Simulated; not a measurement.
**FH9O3Si4: molecular dynamics**

Aim: follow the molecule's vibrations and see whether its bonds hold. The start is relaxed first. Runs: 100 steps of 0.5 fs at constant energy, with velocities drawn for 3000 K; 100 steps of 0.5 fs at constant energy, with velocities drawn for 500 K; 100 steps of 1 fs at constant energy, with velocities drawn for 2000 K. SMILES of the start: F[Si](O[SiH3])(O[SiH3])O[SiH3].

All numbers below are computed with an electronic-structure code (RKS PBE-D4/STO-3G).

## (1) Starting point

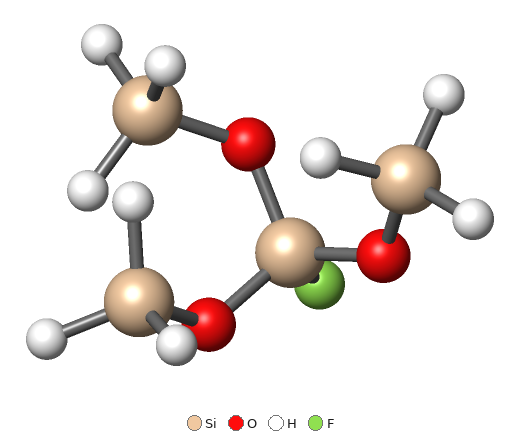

Start, viewed from a free direction; silicon light orange, oxygen red, hydrogen white, fluorine green.

Its coordinates follow in the input file.

## (2) Relaxing the start

Contents of input.yaml:

```yaml
crystal:
  periodic: [false, false, false]
  atoms:
    - { symbol: Si, position_ang: [0.0, 0.0, 0.0] }
    - { symbol: O, position_ang: [0.0, 0.0, 1.68] }
    - { symbol: Si, position_ang: [-1.3147, -0.4067, 2.6436] }
    - { symbol: H, position_ang: [-2.239, -1.2403, 1.8804] }
    - { symbol: H, position_ang: [-0.8506, -1.1432, 3.8157] }
    - { symbol: H, position_ang: [-1.9987, 0.8095, 3.0733] }
    - { symbol: F, position_ang: [1.4994, 0.0, -0.5295] }
    - { symbol: O, position_ang: [-0.7913, 1.3709, -0.5594] }
    - { symbol: Si, position_ang: [-2.4002, 1.4263, -1.0396] }
    - { symbol: H, position_ang: [-3.2124, 0.6421, -0.1138] }
    - { symbol: H, position_ang: [-2.862, 2.8114, -1.0378] }
    - { symbol: H, position_ang: [-2.5267, 0.8736, -2.385] }
    - { symbol: O, position_ang: [-0.7913, -1.3709, -0.5594] }
    - { symbol: Si, position_ang: [-1.673, -2.4329, 0.3983] }
    - { symbol: H, position_ang: [-1.2634, -2.287, 1.792] }
    - { symbol: H, position_ang: [-3.0964, -2.1323, 0.2761] }
    - { symbol: H, position_ang: [-1.4264, -3.8036, -0.0398] }
basis:
  gaussian: { orbitals: STO-3G }
hamiltonian:
  xc: pbe
  dispersion: d4
relax:
  f_tol: 0.02
  max_steps: 40
```

Run with:

```console
$ dft run input.yaml --threads 1 --pin off --max-ram 2048MiB --backend cpu --events-out ev --progress --plain --runs-dir out
```

The log of the run, cut to the lines that bear on the results:

```text
Warning: RAYON_NUM_THREADS=1 ignored (pool sized by the plan → 1); use --threads N
[...]
Functional definition: PBE
[...]
896 factors; integrals over basis functions are off by at most 1.3e-5 eV
[...]
mean field -39999.34401321 eV, -1469.9487799562 hartree, gradient 3.2e-5 eV, S^2 0.000000; 0 other end points of the search recorded, 0 dependent functions left out
[...]
reference -39999.34404011 eV, -1469.9487809448 hartree; 49, 49 occupied and 16, 16 virtual orbitals, 896 factors
relax step   1: F+E_penalty+E_count = -39999.93455392 eV  Δ(F+E_penalty+E_count) = +0.000e0 eV  max|allowed force component| = 3.075e0 eV/Å  Δτ_max = 0.0000 Å  (25 SCF iters, accepted)
[...]
relax step   7: F+E_penalty+E_count = -40002.30767372 eV  Δ(F+E_penalty+E_count) = -4.237e-2 eV  max|allowed force component| = 1.204e-1 eV/Å  Δτ_max = 0.1456 Å  (26 SCF iters, accepted)
[...]
relax step   9: F+E_penalty+E_count = -40002.33692953 eV  Δ(F+E_penalty+E_count) = -2.440e-2 eV  max|allowed force component| = 7.481e-2 eV/Å  Δτ_max = 0.1998 Å  (26 SCF iters, accepted)
[...]
relax step  10: F+E_penalty+E_count = -40002.34403939 eV  Δ(F+E_penalty+E_count) = -7.110e-3 eV  max|allowed force component| = 2.059e-1 eV/Å  Δτ_max = 0.1952 Å  (25 SCF iters, accepted)
[...]
relax step  11: F+E_penalty+E_count = -40002.35261958 eV  Δ(F+E_penalty+E_count) = -8.580e-3 eV  max|allowed force component| = 2.427e-1 eV/Å  Δτ_max = 0.1118 Å  (25 SCF iters, accepted)
```

## (3) The output, continued: start relaxed

The log, continued, cut to the lines that bear on the results:

```text
[...]
899 factors; integrals over basis functions are off by at most 3.4e-5 eV
mean field -40001.80637637 eV, -1470.0392701334 hartree, gradient 2.0e-5 eV, S^2 0.000000; 0 other end points of the search recorded, 0 dependent functions left out
[...]
reference -40001.80640437 eV, -1470.0392711625 hartree; 49, 49 occupied and 16, 16 virtual orbitals, 899 factors
[...]
Atom 13 at    -1.459672    -2.792734    -0.038603 Å, force     0.000700     0.002613     0.000676 eV/Å
Atom 14 at    -0.419591    -3.528842     0.677953 Å, force     0.000893     0.000304     0.000266 eV/Å
Atom 15 at    -2.562527    -2.534221     0.887225 Å, force    -0.000004     0.000070    -0.000783 eV/Å
Atom 16 at    -1.955767    -3.622492    -1.127743 Å, force     0.000775     0.000101    -0.001457 eV/Å
Dipole moment:    -0.134822    -0.025690     0.029723 e Å
```

It took 1.9 min on 1 thread of Arm Neoverse V2, shared host; peak memory 0.15 GiB.

Relaxation path:

```tsv
step	energy from step 1 (eV)	largest force component (eV/Å)
1	0.0000	3.0751
2	-1.2693	1.6427
3	-1.9183	0.6096
4	-2.1670	0.4538
5	-2.2740	0.2037
6	-2.3308	0.4088
7	-2.3731	0.1204
8	-2.3780	0.2222
9	-2.4024	0.0748
10	-2.4095	0.2059
11	-2.4181	0.2427
12	-2.4265	0.3863
13	-2.4598	0.0661
14x	-2.4587	0.2836
15	-2.4653	0.0092
16	-2.4659	0.0336
17	-2.4660	0.0573
18	-2.4664	0.0026
```

Step 1 is the start. 1 step was tried and not accepted (14; marked x where the table lists them).

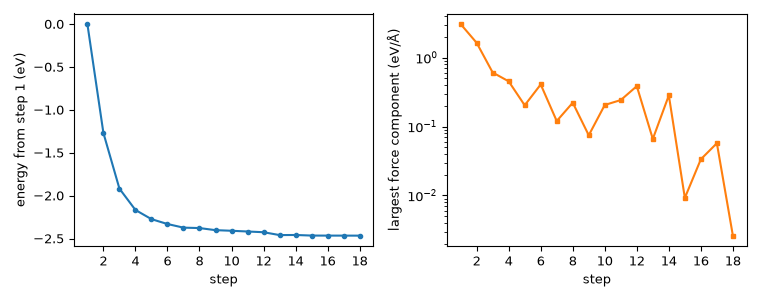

How energy and force went from step to step.

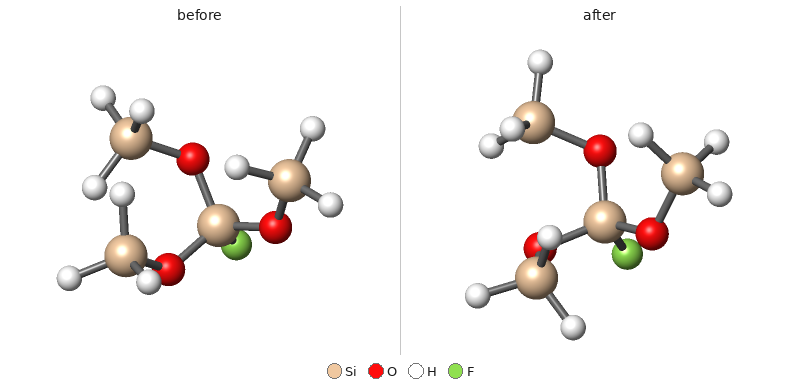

The structure before (left) and after (right), drawn at the same scale.

After: Bond lengths (14 of 16 bonds, heavy atoms first): Si1–O2 1.703 Å, O2–Si3 1.722 Å, Si1–F7 1.638 Å, Si1–O8 1.703 Å, O8–Si9 1.721 Å, Si1–O13 1.703 Å, O13–Si14 1.722 Å, Si3–H4 1.463 Å, Si3–H5 1.456 Å, Si3–H6 1.462 Å, Si9–H10 1.463 Å, Si9–H11 1.456 Å, Si9–H12 1.462 Å, Si14–H15 1.462 Å. Angles (14 of 27 angles, heavy atoms first): Si1–O2–Si3 114.8°, O2–Si1–F7 108.8°, O2–Si1–O8 110.0°, O2–Si1–O13 110.3°, F7–Si1–O8 108.8°, F7–Si1–O13 108.7°, O8–Si1–O13 110.2°, Si1–O8–Si9 114.9°, Si1–O13–Si14 114.9°, O2–Si3–H4 112.8°, O2–Si3–H5 104.9°, O2–Si3–H6 113.2°, O8–Si9–H10 112.8°, O8–Si9–H11 104.9°.

## (4) Run 1

100 steps of 0.5 fs at constant energy, with velocities drawn for 3000 K, from the relaxed start. H is given a mass of 2.014 u.

Contents of input.yaml:

```yaml
crystal:
  periodic: [false, false, false]
  atoms:
    - { symbol: Si, position_ang: [-0.275749, -0.177647, 0.266681] }
    - { symbol: O, position_ang: [-0.356383, -0.734245, 1.874362] }
    - { symbol: Si, position_ang: [-1.336603, 0.218601, 2.921028] }
    - { symbol: H, position_ang: [-2.731281, 0.289109, 2.484933] }
    - { symbol: H, position_ang: [-1.288474, -0.465888, 4.205608] }
    - { symbol: H, position_ang: [-0.838223, 1.581794, 3.095293] }
    - { symbol: F, position_ang: [1.290378, 0.122598, -0.109422] }
    - { symbol: O, position_ang: [-1.167102, 1.264497, 0.103359] }
    - { symbol: Si, position_ang: [-2.449618, 1.198581, -1.043016] }
    - { symbol: H, position_ang: [-3.456504, 0.19069, -0.71045] }
    - { symbol: H, position_ang: [-3.074217, 2.512845, -0.98354] }
    - { symbol: H, position_ang: [-1.989164, 0.957085, -2.409314] }
    - { symbol: O, position_ang: [-0.876204, -1.362832, -0.799253] }
    - { symbol: Si, position_ang: [-1.459672, -2.792734, -0.038603] }
    - { symbol: H, position_ang: [-0.419591, -3.528842, 0.677953] }
    - { symbol: H, position_ang: [-2.562527, -2.534221, 0.887225] }
    - { symbol: H, position_ang: [-1.955767, -3.622492, -1.127743] }
basis:
  gaussian: { orbitals: STO-3G }
hamiltonian:
  xc: pbe
  dispersion: d4
md:
  timestep: 0.5
  n_steps: 100
  ensemble: nve
  temperature: 3000.0
  initial_velocities: maxwell_boltzmann
  seed: 435054
  masses: [{ species: H, mass: 2.014 }]
```

Run with:

```console
$ dft run input.yaml --threads 1 --pin off --max-ram 2048MiB --backend cpu --events-out ev --progress --plain --runs-dir out
```

The log of the run, cut to the lines that bear on the results:

```text
Warning: RAYON_NUM_THREADS=1 ignored (pool sized by the plan → 1); use --threads N
[...]
[... 1 set-up line as earlier in the session ...]
[...]
899 factors; integrals over basis functions are off by at most 8.2e-6 eV
[...]
mean field -40001.84266627 eV, -1470.0406037627 hartree, gradient 6.1e-5 eV, S^2 0.000000; 0 other end points of the search recorded, 0 dependent functions left out
[...]
reference -40001.84269419 eV, -1470.0406047888 hartree; 49, 49 occupied and 16, 16 virtual orbitals, 899 factors
[...]
md step    36: t =    18.00 fs  T =  1973.2 K  F+E_penalty+E_count = -40000.40568288 eV  E_kin = 3.825833 eV  conserved = -39996.57984961 eV  (29 SCF iters, 3 dispersion substeps)
[...]
md step    47: t =    23.50 fs  T =  1413.6 K  F+E_penalty+E_count = -39999.31284524 eV  E_kin = 2.740791 eV  conserved = -39996.57205408 eV  (32 SCF iters, 3 dispersion substeps)
md step    48: t =    24.00 fs  T =  1453.2 K  F+E_penalty+E_count = -39999.39184352 eV  E_kin = 2.817581 eV  conserved = -39996.57426207 eV  (32 SCF iters, 3 dispersion substeps)
```

## (5) More of the same log: dynamics from the start

Output, continued, cut to the lines that bear on the results:

```text
md step    49: t =    24.50 fs  T =  1511.8 K  F+E_penalty+E_count = -39999.50767667 eV  E_kin = 2.931157 eV  conserved = -39996.57652004 eV  (32 SCF iters, 3 dispersion substeps)
[...]
md step    62: t =    31.00 fs  T =   949.3 K  F+E_penalty+E_count = -39998.41424085 eV  E_kin = 1.840575 eV  conserved = -39996.57366633 eV  (31 SCF iters, 3 dispersion substeps)
[...]
Atom 13 at    -1.318760    -3.047600    -0.172861 Å, force    -1.824886     1.479740    -0.444771 eV/Å
Atom 14 at    -0.925316    -3.214893     1.210277 Å, force     0.575686    -0.362860     0.199337 eV/Å
Atom 15 at    -2.869615    -3.345219    -0.055084 Å, force     2.154606     0.410690    -0.698649 eV/Å
Atom 16 at    -0.577589    -3.814365    -1.185641 Å, force    -0.372810    -0.429776     0.435935 eV/Å
Dipole moment:     0.240316    -0.037851     0.464282 e Å
```

Wall time 10 min (1 thread of Arm Neoverse V2, shared host); peak memory 0.13 GiB.

## (6) What the atoms did

One step in 6; energies are changes from step 0:

```tsv
time (fs)	T (K)	potential energy change (meV/atom)	total energy change (meV/atom)
0.0	3000	0.0	0.00
3.0	2111	102.1	0.66
6.0	1682	150.7	0.41
9.0	1498	171.8	0.47
12.0	1182	207.9	0.53
15.0	1236	201.9	0.69
18.0	1973	117.4	0.25
21.0	1792	138.2	0.37
24.0	1453	177.0	0.58
27.0	1609	158.9	0.34
30.0	1130	213.8	0.52
33.0	843	246.8	0.75
36.0	1495	172.1	0.43
39.0	1959	118.9	0.25
42.0	1667	152.8	0.73
45.0	2110	101.6	0.14
48.0	1746	143.4	0.41
50.0	1235	202.0	0.71
```

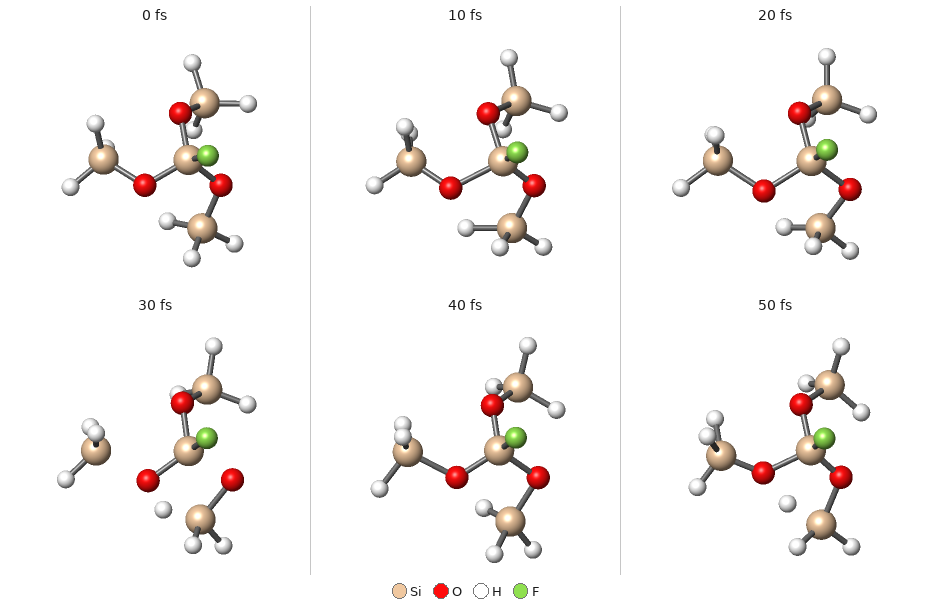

Six frames of the run, seen from a chosen angle. Sticks join atoms within a bonding distance in each frame.

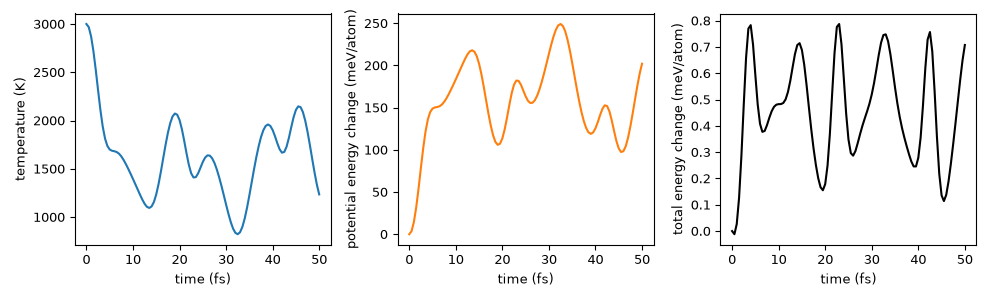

Traces against time; each panel has its own scale.

## (7) Frames from the trajectory

Extended XYZ, with forces in eV/Å:

```xyz
17
time_fs=8.5 T=1547 dE=2.8258
Si   -0.245   -0.271    0.406   -1.885    4.415   -7.556
O    -0.250   -0.744    1.889   -1.379   -1.263    5.663
Si   -1.340    0.226    2.904    0.255    2.769   -1.676
H    -2.764    0.689    2.420    1.610   -1.533    0.697
H    -1.249   -0.358    4.237   -0.183    0.033   -0.053
H    -0.651    1.588    2.708   -0.561   -1.316    1.049
F     1.258    0.052   -0.178    0.021    0.209    0.510
O    -1.345    1.333    0.141    3.702   -2.357    3.139
Si   -2.476    1.281   -1.031   -2.759   -0.068   -4.143
H    -3.428    0.092   -1.242    0.235    1.183    1.248
H    -3.130    2.697   -1.167    0.569   -1.949    0.694
H    -1.929    1.086   -2.377    0.575    0.431   -0.033
O    -0.858   -1.277   -0.861   -0.722   -2.753    1.919
Si   -1.436   -2.870   -0.057    1.053    2.166    0.071
H    -0.567   -3.487    1.002    0.120    0.209   -1.167
H    -2.543   -2.559    0.865   -0.409   -0.070   -0.783
H    -1.673   -3.719   -1.226   -0.240   -0.106    0.423
17
time_fs=16.5 T=1611 dE=2.7019
Si   -0.258   -0.272    0.403   -2.218    2.091   -1.377
O    -0.196   -0.793    2.069   -0.581   -0.643   -1.550
Si   -1.309    0.270    2.871   -3.065    0.268   -0.418
H    -2.838    0.738    2.389    2.725   -1.538    1.015
H    -1.267   -0.230    4.242   -0.193    0.203    0.028
H    -0.554    1.400    2.603    0.745    2.390    0.742
F     1.231   -0.008   -0.227    0.398    0.420    0.462
O    -1.390    1.310    0.276    1.002   -2.148   -0.021
Si   -2.536    1.345   -1.091    4.723   -2.076   -1.295
H    -3.384    0.267   -1.414   -1.296   -1.032    0.500
H    -3.139    2.563   -1.170   -1.509    2.388    0.472
H    -1.730    1.310   -2.378   -0.389    0.200    0.988
O    -0.867   -1.296   -0.851   -0.644   -2.555    1.627
Si   -1.391   -2.897   -0.081   -1.443    2.745   -0.403
H    -0.643   -3.406    1.030    1.002   -0.335    0.146
H    -2.688   -2.592    0.689    0.919   -0.467   -1.273
H    -1.476   -3.838   -1.204   -0.176    0.090    0.355
17
time_fs=25.0 T=1571 dE=2.7767
Si   -0.318   -0.226    0.357    0.035   -1.484    1.483
O    -0.170   -0.866    2.216   -0.984    1.290   -4.207
Si   -1.290    0.333    2.836    4.968    1.599    2.373
H    -2.594    0.418    2.507   -3.203    0.228   -1.141
H    -1.345   -0.037    4.249    0.041    0.099    0.043
H    -0.414    1.649    2.756   -1.759   -1.386    0.265
F     1.211   -0.057   -0.263   -0.332    0.523    0.425
O    -1.392    1.199    0.420   -1.060   -0.664   -2.510
Si   -2.530    1.383   -1.179   -0.807    1.342    3.482
H    -3.591    0.298   -1.399    1.330    0.777    0.109
H    -3.391    2.763   -1.032    1.732   -2.519   -0.007
H    -1.552    1.612   -2.195    0.259   -0.212   -0.952
O    -0.899   -1.409   -0.778    0.585    1.678   -0.029
Si   -1.358   -2.874   -0.111    0.610   -1.722    0.655
H    -0.499   -3.371    1.009   -0.641    0.407   -0.348
H    -2.742   -2.744    0.196   -0.945   -0.094    0.755
H    -1.317   -3.945   -1.091    0.173    0.138   -0.397
17
time_fs=33.5 T=898 dE=4.0874
Si   -0.377   -0.215    0.342    2.509   -3.503    1.459
O    -0.185   -0.886    2.191   -0.949    2.576   -3.381
Si   -1.200    0.415    2.847   -5.075   -2.936    0.732
H    -2.927    0.205    2.388    3.672    0.709    0.796
H    -1.415    0.174    4.273    0.390   -0.584    0.059
H    -0.687    1.695    2.994    0.790    2.086   -0.694
F     1.181   -0.086   -0.283   -0.892    0.607    0.564
O    -1.439    1.065    0.463   -2.261    1.685   -2.964
Si   -2.507    1.440   -1.196    5.484   -2.739    2.331
H    -3.506    0.436   -1.369   -0.018   -1.095   -0.707
H    -3.280    2.458   -0.834   -1.918    3.580    1.060
H    -1.419    1.820   -2.187   -1.300   -0.580    0.418
O    -0.909   -1.453   -0.704    0.759    3.620   -1.164
Si   -1.330   -2.890   -0.133   -3.140   -3.607   -0.113
H    -0.480   -3.254    0.961   -0.177   -0.256    1.088
H    -2.898   -2.925   -0.088    1.855    0.014    0.768
H    -1.110   -3.988   -1.082    0.270    0.423   -0.250
17
time_fs=41.5 T=1702 dE=2.5271
Si   -0.384   -0.269    0.363    0.939    0.810    1.329
O    -0.235   -0.809    2.038   -0.255    2.002   -0.205
Si   -1.198    0.457    2.879    6.095    2.434    3.260
H    -2.355    0.190    2.456   -6.928   -0.887   -2.194
H    -1.356    0.210    4.320    0.633   -0.595   -0.218
H    -0.866    2.001    3.002   -0.199   -2.170   -0.881
F     1.126   -0.093   -0.284    0.142    0.824    0.367
O    -1.560    0.991    0.390    0.092    0.650   -1.608
Si   -2.413    1.466   -1.141   -2.202    0.244    4.504
H    -3.340    0.356   -1.526    0.597    0.591   -0.137
H    -3.338    2.650   -0.536    1.685   -1.917   -1.397
H    -1.554    1.888   -2.172    0.820    0.402   -1.139
O    -0.898   -1.383   -0.679   -1.732   -2.931   -1.576
Si   -1.348   -2.973   -0.150    4.003    0.974   -0.049
H    -0.588   -3.191    1.130   -0.947   -0.240   -0.606
H    -2.709   -3.112   -0.128   -2.665   -0.280    0.445
H    -0.838   -3.915   -1.151   -0.079    0.090    0.103
17
time_fs=50.0 T=1235 dE=3.4347
Si   -0.375   -0.312    0.395   -2.824    2.780   -6.152
O    -0.297   -0.649    1.894    0.446    0.268    7.336
Si   -1.152    0.520    2.951   -4.562   -4.685   -2.755
H    -2.703    0.135    2.282    2.961    1.035    2.185
H    -1.094    0.062    4.335    0.397    0.131   -0.042
H    -1.044    1.888    2.758    0.847    1.999   -0.085
F     1.075   -0.072   -0.273    1.141    0.870   -0.111
O    -1.669    0.930    0.269    5.138   -2.715    4.874
Si   -2.336    1.496   -1.018   -0.111   -1.369   -7.941
H    -3.058    0.382   -1.725   -0.288    0.734    0.603
H    -3.069    2.512   -0.537   -2.391    2.701    0.894
H    -1.594    2.005   -2.290   -0.213   -0.212    1.786
O    -0.946   -1.405   -0.710   -1.074   -2.634   -0.086
Si   -1.319   -3.048   -0.173   -1.825    1.480   -0.445
H    -0.925   -3.215    1.210    0.576   -0.363    0.199
H    -2.870   -3.345   -0.055    2.155    0.411   -0.699
H    -0.578   -3.814   -1.186   -0.373   -0.430    0.436
```

On run 1: The temperature starts at 3000 K and averages 1557 K in the second half, where it ranges from 822 to 2147 K. About half is expected from a start at a minimum: kinetic energy passes into potential energy until both shares match. The total energy strays from its start by at most 0.79 meV/atom, 0.4 % of the mean kinetic energy, which is good for a step of 0.5 fs. The bonds all hold.

## (8) Run 2

100 steps of 0.5 fs at constant energy, with velocities drawn for 500 K, starting from the last frame of an earlier run, with new velocities.

Contents of input.yaml:

```yaml
crystal:
  periodic: [false, false, false]
  atoms:
    - { symbol: Si, position_ang: [-0.375413, -0.311852, 0.395028] }
    - { symbol: O, position_ang: [-0.296943, -0.649292, 1.893889] }
    - { symbol: Si, position_ang: [-1.15206, 0.519655, 2.951218] }
    - { symbol: H, position_ang: [-2.702531, 0.135282, 2.281766] }
    - { symbol: H, position_ang: [-1.09403, 0.062081, 4.334569] }
    - { symbol: H, position_ang: [-1.044507, 1.887624, 2.757901] }
    - { symbol: F, position_ang: [1.074452, -0.072201, -0.272907] }
    - { symbol: O, position_ang: [-1.669348, 0.92964, 0.268906] }
    - { symbol: Si, position_ang: [-2.336244, 1.496442, -1.017841] }
    - { symbol: H, position_ang: [-3.058051, 0.382412, -1.725302] }
    - { symbol: H, position_ang: [-3.068781, 2.511839, -0.536803] }
    - { symbol: H, position_ang: [-1.594127, 2.004944, -2.290272] }
    - { symbol: O, position_ang: [-0.946238, -1.404762, -0.709762] }
    - { symbol: Si, position_ang: [-1.31876, -3.0476, -0.172861] }
    - { symbol: H, position_ang: [-0.925316, -3.214893, 1.210277] }
    - { symbol: H, position_ang: [-2.869615, -3.345219, -0.055084] }
    - { symbol: H, position_ang: [-0.577589, -3.814365, -1.185641] }
basis:
  gaussian: { orbitals: STO-3G }
hamiltonian:
  xc: pbe
  dispersion: d4
md:
  timestep: 0.5
  n_steps: 100
  ensemble: nve
  temperature: 500.0
  initial_velocities: maxwell_boltzmann
  seed: 788919
```

Run with:

```console
$ dft run input.yaml --threads 1 --pin off --max-ram 2048MiB --backend cpu --events-out ev --progress --plain --runs-dir out
```

The log of the run, cut to the lines that bear on the results:

```text
Warning: RAYON_NUM_THREADS=1 ignored (pool sized by the plan → 1); use --threads N
[...]
[... 1 set-up line as earlier in the session ...]
[...]
900 factors; integrals over basis functions are off by at most 1.2e-5 eV
[...]
mean field -39998.42567882 eV, -1469.9150317899 hartree, gradient 2.3e-5 eV, S^2 0.000000; 0 other end points of the search recorded, 0 dependent functions left out
[...]
reference -39998.42570784 eV, -1469.9150328564 hartree; 49, 49 occupied and 16, 16 virtual orbitals, 900 factors
[...]
md step    36: t =    18.00 fs  T =   959.5 K  F+E_penalty+E_count = -39999.86507666 eV  E_kin = 1.860390 eV  conserved = -39998.00468681 eV  (29 SCF iters, 3 dispersion substeps)
[...]
md step    47: t =    23.50 fs  T =  1370.2 K  F+E_penalty+E_count = -40000.66684443 eV  E_kin = 2.656691 eV  conserved = -39998.01015376 eV  (29 SCF iters, 3 dispersion substeps)
md step    48: t =    24.00 fs  T =  1332.4 K  F+E_penalty+E_count = -40000.59106037 eV  E_kin = 2.583448 eV  conserved = -39998.00761209 eV  (29 SCF iters, 3 dispersion substeps)
```

(Part 1 of 2 ends here.)
